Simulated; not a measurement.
Band-structure calculation, with input and output: C

C (slab, 2 atoms in the cell), computed with DFT, PBE, PAW with the program's default frozen-core files, scalar-relativistic, no spin polarisation.

It belongs to a series of runs on one base structure; here: plane stretched by 0.97, PAW files. Figures and captions count atoms from 1; the log counts them from 0 in places.

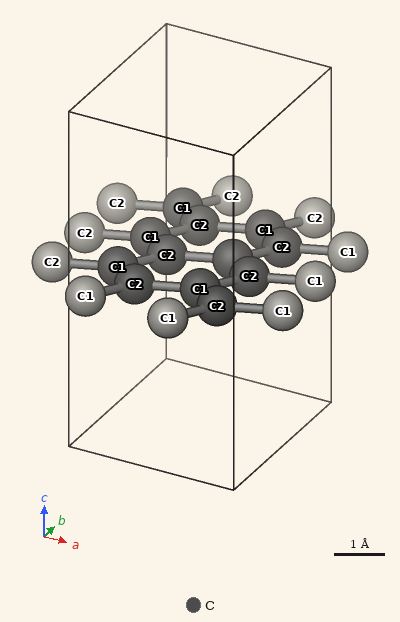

**Figure 1.** The structure (ball-and-stick view of the 2 × 3 repeat of the cell, with the vacuum cut short, seen slightly off an axis; neighbours outside the cell are drawn fainter; atoms are numbered from 1 in the order of the input). An atom can appear more than once, as a periodic image. Near neighbours in the periodic cell (some may lie outside the picture): C has 3 C at 1.38 Å.

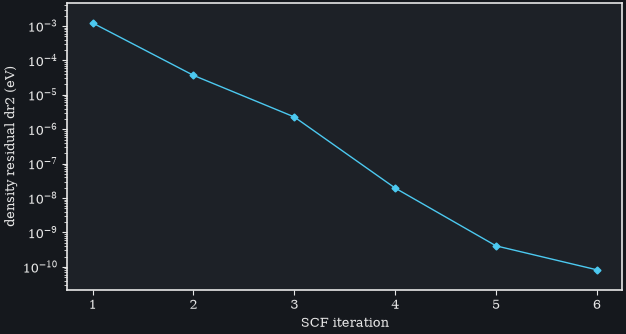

**Figure 2.** Convergence of the self-consistent field: density residual dr2 against the SCF iteration. The residual falls at every step.

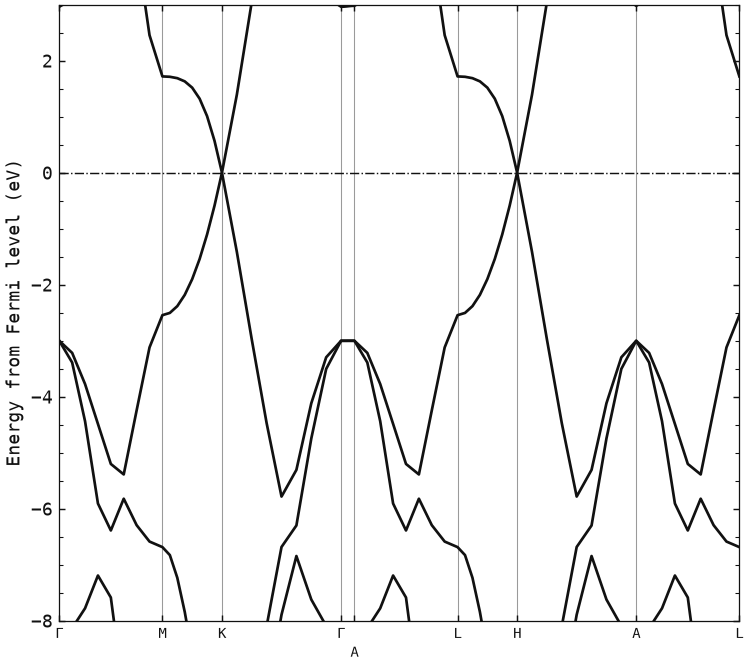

**Figure 3.** Band structure along Γ–M–K–Γ–A–L–H–A–L, with energies from the Fermi level.

The input that produced these results follows, with the program's output.

### Input file
```yaml
crystal:
  lattice:
    - [2.3925204364, 0.0, 0.0]
    - [-1.1962602182, 2.071983477, 0.0]
    - [0.0, 0.0, 16.0]
  atoms:
    - { symbol: C, position: [0.3333333333, 0.6666666667, 0.5000000168] }
    - { symbol: C, position: [0.6666666667, 0.3333333333, 0.4999999832] }
kpoints:
  mp_grid: { grid: [18, 18, 1] }
  band_path:
    path:
      - [0.0, 0.0, 0.0]
      - [0.5, 0.0, 0.0]
      - [0.3333333333, 0.3333333333, 0.0]
      - [0.0, 0.0, 0.0]
      - [0.0, 0.0, 0.5]
      - [0.5, 0.0, 0.5]
      - [0.3333333333, 0.3333333333, 0.5]
      - [0.0, 0.0, 0.5]
      - [0.5, 0.0, 0.5]
    npoints: 8
scf:
  occupations: { method: fermi_dirac, width: 0.05 }
hamiltonian:
  xc: pbe
  pseudopotentials: { kind: paw }
output:
  forces: true
  stress: true
  eigenvalues: true
efield:
  axis: 3
  amplitude: 0
  dipole_correction: true
```

Launch command:
```bash
dft run input.yaml --threads 1 --pin off --max-ram 3584MiB --backend cpu --events-out ev --progress --plain --runs-dir out
```

### Output
```
Engine: dft, x86_64-unknown-linux-gnu
Pseudopotentials: kind: paw
Pseudopotential: C, paw, valence charge 4, recommended cutoff 420 eV (normal), C.paw
Functional definition: PBE
  parameter kappa = 0.804
  parameter beta = 0.06672455060314922
  exchange = pbe_x(kappa = kappa, mu = beta*pi^2/3)
  correlation = pbe_c(beta = beta)
Crystal: 2 atoms, lattice volume = 79.316 Å³
Basis set: ecut = 420 eV, 1481 PW (Γ), exchange–correlation on 32×32×216 points (8 copies of the dense FFT grid, shifted against one another)
Bands: 8, of which v1, the nominal top of the filled ones, is band 4 counted from 1 (3 counted from 0)
Symmetry: 12 space group operations
k-points: 37 of 324
Non-local potential: C, projectors of the file, l = 0: 2, l = 1: 2, l = 2: 1
PAW form: soft (Blöchl's): semilocal exchange-correlation on the pseudo side does not see the compensation charge
PAW one-centre angular grid: C, 110 points (default); XC on 64 Gauss nodes
Initial density: superposition of atomic densities (neutral atoms: chi_scale 0, normalization atom), corrected by the library's trained network
Initial wavefunctions: pseudopotential atomic-orbital guess
Functional: x = pbe(κ = 0.804, μ = 0.2195149727645171), c = pbe(β = 0.06672455060314922)
SCF iter   1: F=—  HF=-501.749831 eV  |F-HF|=—  |Δ(HF+E_count)|=         —  Δρ=1.22e-3  dr2=1.22e-3  ethr=1.77e-3  p=0.000 e·Å  D=7.95e-14 V/Å  ΔV_dip=-0.00 eV  dr2_dipole=6.61e-13  V_vac-E_F(+/−)=3.97/3.97 eV  ⟨swp⟩=5.8  Hψ=2297  notcnv=0
efield: sawtooth ramp at fractional position 0.9500 (placed from the atoms, in the widest stretch of the axis that holds none; the zero of the levels goes with the place), width 0.1000; the density the first Hamiltonian is built on has a dipole p = 0.000 e·Å; the dipole correction subtracts the counter field D = 7.95e-14 V/Å, which shifts the + side's vacuum level by -0.00 eV against the − side's; the planar-averaged density in the ramp window peaks in size at 8.9e-5 e/Å³
preconditioner: auto → LDOS  [metal: Δε(μ)=0.000 eV  Ē_g=16.656 eV  σ=0.050 eV  W_gap=0.00  n_scr=8 (ndim 8)  ℏωp=11.8 eV  f_vac=0.746  D(μ)=0.12/eV (n_scr^D=2)  β→1.0]
SCF iter   2: F=—  HF=-501.751319 eV  |F-HF|=—  |Δ(HF+E_count)|=   1.49e-3  Δρ=2.24e-4  dr2=3.67e-5  ethr=1.53e-5  p=0.000 e·Å  D=1.30e-6 V/Å  ΔV_dip=-0.00 eV  dr2_dipole=1.56e-13  V_vac-E_F(+/−)=3.96/3.96 eV  ⟨swp⟩=3.4  Hψ=1007  notcnv=0
SCF iter   3: F=—  HF=-501.751348 eV  |F-HF|=—  |Δ(HF+E_count)|=   2.92e-5  Δρ=5.30e-5  dr2=2.27e-6  ethr=4.58e-7  p=0.000 e·Å  D=1.44e-6 V/Å  ΔV_dip=-0.00 eV  dr2_dipole=1.04e-11  V_vac-E_F(+/−)=3.98/3.98 eV  ⟨swp⟩=2.2  Hψ=594  notcnv=0
iter 4 did not close the SCF: its close was put off for the readings that it lacked (scf_convergence_deferred on its scf_iter line)
SCF iter   4: F=-501.751350 eV  HF=-501.751350 eV  |F-HF|=1.55e-7  |Δ(HF+E_count)|=   1.74e-6  Δρ=4.88e-6  dr2=1.95e-8  ethr=2.84e-8  p=-0.000 e·Å  D=-1.88e-6 V/Å  ΔV_dip=0.00 eV  dr2_dipole=7.22e-12  V_vac-E_F(+/−)=3.97/3.97 eV  ⟨swp⟩=2.3  Hψ=535  notcnv=0
iter 5 did not close the SCF: its close was put off for the readings that it lacked (scf_convergence_deferred on its scf_iter line)
SCF iter   5: F=-501.751350 eV  HF=-501.751350 eV  |F-HF|=3.91e-9  |Δ(HF+E_count)|=   1.56e-7  Δρ=6.09e-7  dr2=4.09e-10  ethr=2.44e-10  p=0.000 e·Å  D=1.94e-6 V/Å  ΔV_dip=-0.00 eV  dr2_dipole=9.75e-12  V_vac-E_F(+/−)=3.97/3.97 eV  ⟨swp⟩=2.3  Hψ=456  notcnv=0
SCF iter   6: F=-501.751350 eV  HF=-501.751350 eV  |F-HF|=8.64e-12  |Δ(HF+E_count)|=   4.05e-9  Δρ=1.83e-7  dr2=8.23e-11  ethr=5.12e-12  p=-0.000 e·Å  D=-2.14e-6 V/Å  ΔV_dip=0.00 eV  dr2_dipole=1.20e-11  V_vac-E_F(+/−)=3.97/3.97 eV  ⟨swp⟩=3.8  Hψ=1586  notcnv=0
SCF 1 converged in 6 iterations: F = -501.751350 eV  dr2 = 8.23e-11
  greatest PAW one-centre occupation: 0.693 electrons in one spin orbital (limit 2), on the C atom at site 0 (counted from 0), in its partial waves of l = 0
NSCF: frozen V_eff on 65 k-points
efield: sawtooth ramp at fractional position 0.9500 (kept from the solve that this one continues, or follows in the run), width 0.1000; the density the first Hamiltonian is built on has a dipole p = -0.000 e·Å; the dipole correction subtracts the counter field D = -2.14e-6 V/Å, which shifts the + side's vacuum level by +0.00 eV against the − side's; the planar-averaged density in the ramp window peaks in size at 3.7e-8 e/Å³
SCF converged after 6 iterations
Free energy (F): -501.751350 eV
Harris-Foulkes:  -501.751350 eV  (|F-HF|=8.64e-12)
Internal energy: -501.750494 eV  (E = F + TS)
E sigma→0 (E₀):  -501.750922 eV
Entropy (-TS):   -0.000856 eV (-0.428 meV/atom)
Fermi energy:    -1.523032 eV
Dipole field:    D = 0.000005 V/Å  (p = 0.000002 e·Å, saw-weighted, corrected)
Work function:   Φ+ = 3.9725 eV   Φ− = 3.9726 eV
Levels:          The Fermi level and band energies are counted from a zero that moves with the ramp; work functions are not
--- Per-component energies (eV) ---
  E_band       = -88.176592
  E_kinetic    = 187.197478
  E_local      = -2706.562873  (includes V_loc(G=0)·N_el)
  E_nonlocal   = 56.017687
  E_hartree    = 1255.045604
  E_xc         = -97.387487
  E_vxc        = -120.645145  (∫ρ·V_xc dr)
  E_paw        = -199.235169  (= ΣΔE_a)
  E_vpaw       = -14.274964  (= ΣTr[D̂ρ^β])
  E_aug_tail   = 0.000020  (compensation charges beyond the density's cutoff)
  E_efield     = 0.000000  (sawtooth field / dipole correction)
  E_vefield    = 0.000000  (∫n·V_field dr)
  E_ewald      = 1003.174246
  E_smearing   = -0.000856  (= −TS)
  E_closure    = -0.000000  (closes the sum)
  Σ components = -501.751350   (vs F -501.751350, Δ=0.00e0)
--- Forces (eV/Å), atoms counted from 1 ---
  atom   1  C      0.00000000    -0.00000000    -0.00001438
  atom   2  C     -0.00000000     0.00000000    -0.00001438
  max |Σ_I F_I| component: 2.88e-5 eV/Å
--- Stress (GPa, compression-positive) ---
        9.013599      -0.000000      -0.000000
       -0.000000       9.013599      -0.000000
       -0.000000      -0.000000      -0.009779
  P = ⅓ Tr σ = 6.0058 GPa (60.058 kbar)
--- Band table (eV; the first three rows and the last of 37) ---
  k-point 0: bands = ["-21.7857", "-9.7759", "-4.5252", "-4.5252", "1.4400", "2.3156", "2.7939", "4.3821"]
  k-point 1: bands = ["-21.7090", "-9.6819", "-4.8335", "-4.6975", "1.5450", "2.4221", "2.9012", "4.4883"]
  k-point 2: bands = ["-21.4789", "-9.4013", "-5.6834", "-5.1540", "1.8602", "2.7413", "3.2232", "4.8064"]
  k-point 36: bands = ["-14.3939", "-14.3939", "-12.7750", "-1.5230", "-1.5230", "9.2263", "11.9312", "11.9312"]
```

### Key numbers

| quantity | value |
| --- | --- |
| outcome | converged |
| electrons treated | 8 |
| free energy | −501.7513 eV |
| Fermi energy | −1.523 eV |
| largest force (length of the vector) | under 0.001 eV/Å |
| hardware | 1 thread of Intel Xeon (Granite Rapids), 32 GiB of memory available, shared host |
| wall time | 2.2 s |
| peak memory | 0.37 GiB |
